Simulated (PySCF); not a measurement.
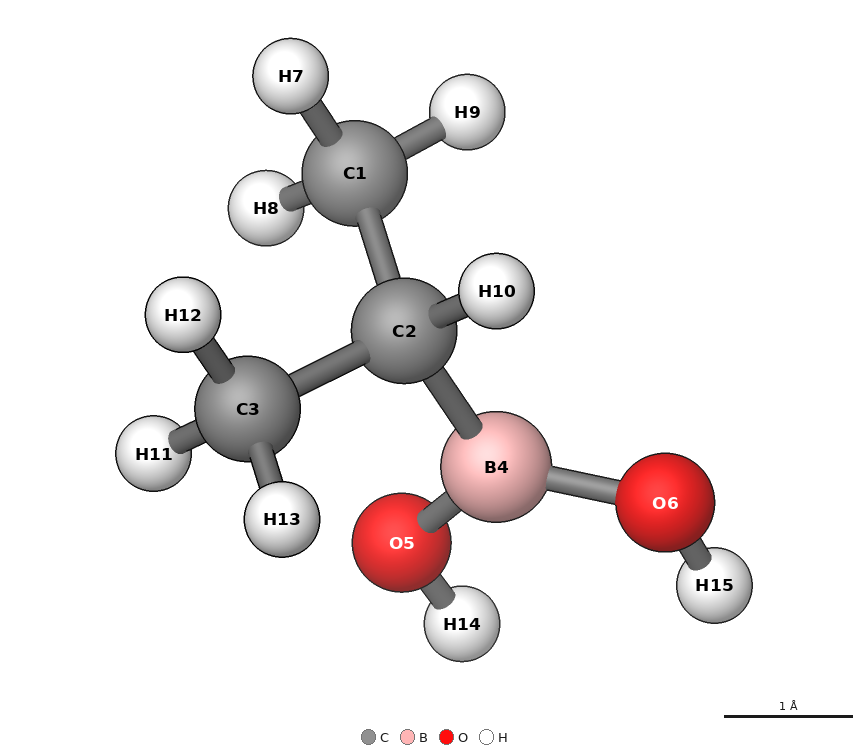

The geometry was computed by an optimisation with PBE0-D3(BJ)/def2-SVP. No frequency run is at hand to confirm it as a minimum.

> Describe the coordination of atom 1.

C1 has 4 neighbours (C2 at 1.53, H7 at 1.10, H8 at 1.10, H9 at 1.10 Å); the arrangement is tetrahedral.

> What is the geometry at C3?

C3 has 4 neighbours (C2 at 1.53, H11 at 1.10, H12 at 1.10, H13 at 1.10 Å); the arrangement is tetrahedral.

> How are the neighbours of atom 5 arranged?

O5 has 2 neighbours (B4 at 1.37, H14 at 0.96 Å); the arrangement is bent.

> How are the neighbours of atom 6 arranged?

O6 has 2 neighbours (B4 at 1.37, H15 at 0.96 Å); the arrangement is bent.

> Which bond is the longest?

C2–B4, 1.580 Å.

> What is the dihedral angle C1–C2–B4–O6?

113° in size, that is anticlinal.

Cost: the PBE0-D3(BJ)/def2-SVP geometry optimisation behind this (15 atoms in its input) took 32 s of wall time on one thread (processor not recorded).
